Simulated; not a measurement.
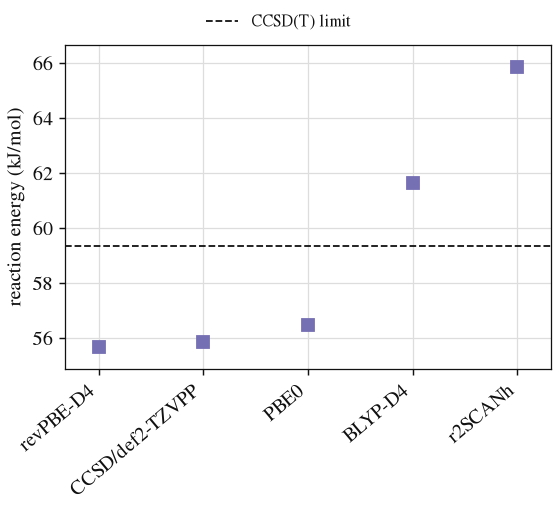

Electronic reaction energy of C₂H₇NSi (C[SiH]1CN1) → C₂H₇NSi (C1NC[SiH2]1) (SMILES in brackets) at several levels (functionals in def2-TZVPP unless a basis is named), isolated molecules at PBE0-D4 triple-zeta geometries, minima by their frequencies, no zero-point or thermal terms. The line is frozen-core CCSD(T) at the basis limit (MP2 extrapolated from triple and quadruple zeta, plus CCSD(T) less MP2 in a smaller set). No dispersion term is added to PBE0 and r2SCANh. The distance of CCSD/def2-TZVPP to the limit includes basis error.

> What range do the values span, the line included?

From 55.7 kJ/mol (revPBE-D4) to 65.8 kJ/mol (r2SCANh).

> What do zero-point energy and temperature add?

Zero-point change 0.5 kJ/mol; at 298.15 K and 1 bar the CCSD(T) limit plus thermal terms gives an enthalpy of reaction of 57.7 and a free energy of 62.2 kJ/mol (harmonic PBE0-D4 modes, ideal gas).
